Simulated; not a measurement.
## Single-point calculation, with input and output: Cu

Cu (C2/m, 2 atoms in the cell), set up with DFT, LDA, all-electron PAW with datasets made for the crystal, scalar-relativistic.

The structure was built on a prototype by a generator; it need not be a known phase. It belongs to a series of runs on one base structure; here: shortest bond scaled by 0.64, crystal datasets.

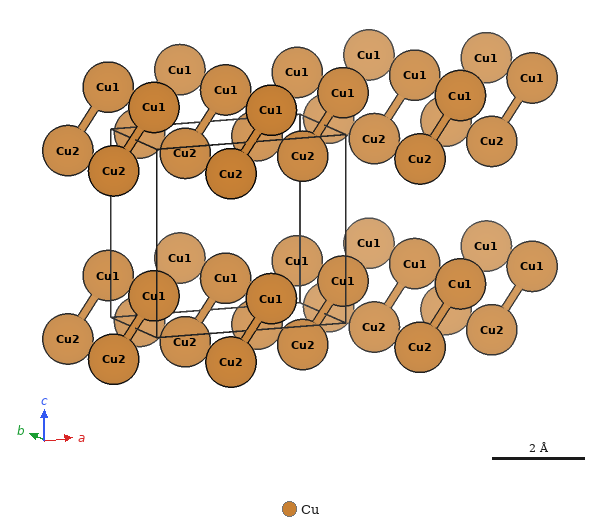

Figure 1. The input geometry (ball-and-stick view of the cell 2 times as large as that of the calculation, set on its symmetry axes, repeated 2 × 2 × 1, seen slightly off an axis; atoms are numbered from 1 in the order of the input). An atom can appear more than once, as a periodic image. Near neighbours in the periodic cell (some may lie outside the picture): Cu has 1 Cu at 1.64 Å.

## Input file
```yaml
crystal:
  lattice:
    - [2.5730649657, 0.0, 0.0]
    - [-1.2865324828, 2.2283396258, 0.0]
    - [0.0, 0.0, 4.1683652444]
  atoms:
    - { symbol: Cu, position: [0.2133333333, 0.6066666667, 0.16] }
    - { symbol: Cu, position: [0.7866666667, 0.3933333333, 0.84] }
kpoints:
  mp_grid: { grid: [13, 13, 7] }
scf:
  occupations: { method: fermi_dirac, width: 0.05 }
hamiltonian:
  xc: lda
  pseudopotentials: { kind: all_electron, datasets: crystal }
output:
  forces: true
  stress: true
  eigenvalues: true
  efg: { contact_densities: true }
```

Run on 1 thread of Arm Neoverse V1, 112 GiB of memory available, shared host.

Launched with:
```bash
dft run input.yaml --threads 1 --pin off --max-ram 2048MiB --backend cpu --events-out ev --progress --plain --runs-dir out
```

## The program's output
```
hamiltonian.pseudopotentials.datasets: crystal makes datasets for this crystal and solves the spheres of its atoms anew in each pass: cutoff 880.0 eV, the density's 3520.0 eV; recipe a719390e2da5.33, for an error of 0.50 meV an atom under PBE, 1.0 meV for the cell; an energy difference from a run of another recipe may be off by several times the error for the cell, under r2SCAN by more, where some 0.1 meV an atom stays at smaller errors; Cu in spheres of 0.815 Å, 19 of its electrons in bands
Engine: dft, aarch64-unknown-linux-gnu
Pseudopotentials: kind: all_electron
Pseudopotential: Cu, paw, valence charge 19, recommended cutoff 880 eV (normal), crystal/all_electron/lda/scalar/gaussian/Cu, Koelling and Harmon's equation, gaussian nucleus
Functional definition: SPW92
  exchange = slater_x
  correlation = pw_c
Error: memory limit exceeded: the `scf loop` phase needs 2.43 GiB against the run's memory maximum of 2.00 GiB; largest carriers: site augmentations 1.74 GiB, unmodelled-tail allowance 0.28 GiB, ion tables 0.18 GiB, wavefunctions 0.16 GiB, plane-wave basis 0.03 GiB; wavefunction blocks cannot be spilled: a run that solves its atoms' spheres anew in each pass reads every wavefunction block at once
with nothing else changed it takes a maximum of at least 2.43 GiB, with nothing to spare, and 2.68 GiB leaves up to a tenth: --max-ram 2.68GiB where that set the maximum, else more of the term that did, and with no share typed, where 2.68 GiB is over 0.88 of the host's memory or its container's limit, a share of 0.88 or more that holds the maximum too (--max-ram-frac F), where one does; The budget is ten elevenths of this run's memory maximum, which was set by `override`, `--max-ram`. Only more of that lifts it, as far as the next of its terms, where there is one: `probe`, the memory found free on the host or within its container's limit (plus what this process already holds); `hard-limit-fraction`, `--max-ram-frac`'s share of the host's memory or its container's limit, at most the whole. Or run on fewer --threads (every phase holds memory for each worker), or reduce the deck (k-points, bands, cutoff, basis.xc_grid; a resume cannot: its deck is fixed); --dry-run prints the memory plan (there is none under scf.eigensolver.kind: dense, nor of a phonons: deck that is refused for the q-mesh of its integrals; under relax.cell it leaves out what runs after the relaxation; the manual's page Python interface lists what else it leaves out, under The engine at run.memory_plan())
```

## Outcome

```tsv
quantity	value
outcome	refused by the program
space group (tolerance 0.01 Å)	C2/m (12)
```

## What went wrong

The program refused the input: “memory limit exceeded: the `scf loop` phase needs 2.43 GiB against the run's memory maximum of 2.00 GiB; largest carriers: site augmentations 1.74 GiB, unmodelled-tail allowance 0.28 GiB, ion tables 0.18 GiB, wavefunctions 0.16 GiB, plane-wave basis 0.03 GiB …”

Cost: the run behind this (2 atoms in its input) lasted 0.5 s of wall time on one thread of Arm Neoverse V1. The machine was shared, and the program was a development build.
